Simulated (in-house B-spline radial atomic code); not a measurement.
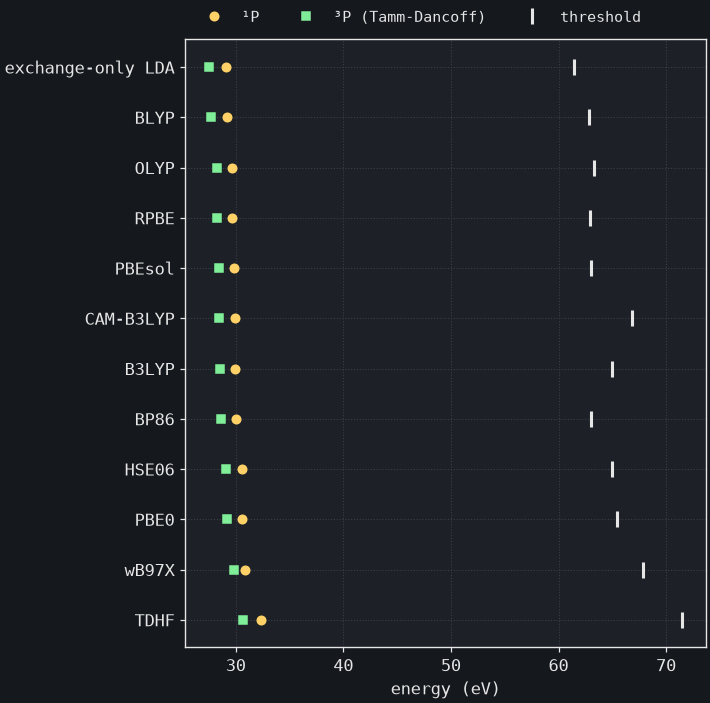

The closed-shell system Pb⁴⁺, [Xe] 4f14 5d10. All runs are linear response, non-relativistic, without spin-orbit coupling, computed with an in-house B-spline radial code. The plot shows the lowest ¹P (full response) and ³P (Tamm-Dancoff) excitations, 5d→6p, by B3LYP, BLYP, BP86, CAM-B3LYP, HSE06, OLYP, PBE0, PBEsol, RPBE, TDHF, exchange-only LDA and wB97X, with each method's ionisation threshold.

Q: How far do the methods spread?

A: The ¹P energy runs from 29.1 eV (exchange-only LDA) to 32.3 eV (TDHF), the ³P energy from 27.5 eV (exchange-only LDA) to 30.7 eV (TDHF). The gap between the two (full singlet less Tamm-Dancoff triplet) is smallest for wB97X (1.03 eV) and largest for TDHF (1.66 eV). The thresholds spread from 61.5 eV to 71.5 eV. Relativity, absent here, matters at this nuclear charge. Spin-orbit splitting, absent here, is large and would split and mix these terms.

Run times: 11 timed runs behind this took 8.4 to 14 s of wall time each (median 11 s), on one thread of Arm Neoverse N1. The hosts were shared, so the times are rough.
